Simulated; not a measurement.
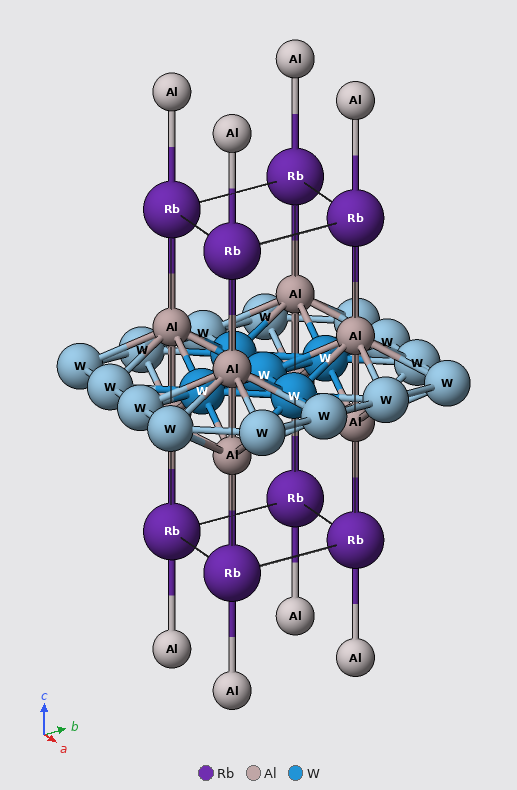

The image is a ball-and-stick drawing of a crystal, viewed slightly off an axis. The edges of the conventional unit cell are marked. Bonded atoms from the next cells complete the picture, in fainter colours. Cell: a = 5.14 Å, b = 5.14 Å, c = 9.09 Å, α = 90.00°, β = 90.00°, γ = 120.00°.

Origin of the cell: a random cell made by a generator, so it need not be a real form of the compound. Earlier steps of the study, as a rule a relaxation of our own, may have changed the cell and positions, so they can lie some per cent off the listed ones. It was the input of a calculation with the program.

### Give a description of the structure.

This is RbAl$_{2}$W$_{3}$. Space group P6/mmm (No. 191), lattice primitive hexagonal. It has 6 atoms to the cell (1 Rb, 2 Al, 3 W). The neighbours of Rb are two Al in a linear arrangement at about 3.3 Å. Al is surrounded by six W, one Rb and one Al (about 2.8 Å to W, 3.3 Å to Rb, 2.5 Å to Al). W is coordinated by four Al and four W in a distorted cubic arrangement (about 2.8 Å to Al, 2.6 Å to W). The bonds build a three-dimensional framework.

Level of theory and settings: DFT PBE, scalar-relativistic, plane waves, PAW, a cutoff energy of 420 eV, k-mesh 12×12×4, Gaussian smearing of 0.1 eV, no spin polarisation.

### What does the calculation say: metal or gapped?

A metal: bands cross the Fermi level.

### How are the electrons shared out in a Bader analysis?

Rb +0.71 e; Al +0.46 e; W -0.54 e.

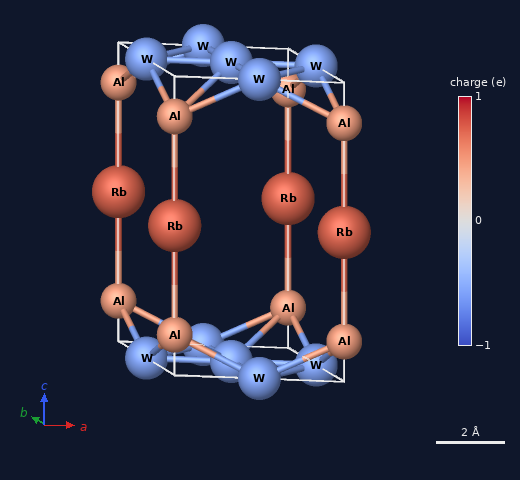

The atoms coloured by those charges. The run's cell of 6 atoms is drawn, so axes and origin can differ from the first picture.

### Are forces and stress small enough to call this relaxed?

Yes. All forces vanish to within 0.01 eV/Å. The pressure is 0.0 GPa, close to zero.

Time and hardware: the PBE single point behind this (6 atoms in its input) took 3.7 min (wall time) on one thread of Intel Xeon Platinum 8259CL (Skylake/Cascade Lake), with a peak memory of 0.98 GiB. Launch command: `dft run input.yaml --threads 1 --pin off --max-ram 2560MiB --backend cpu --events-out ev --progress --plain --runs-dir out`. The host was shared with other jobs. The program was a development build.
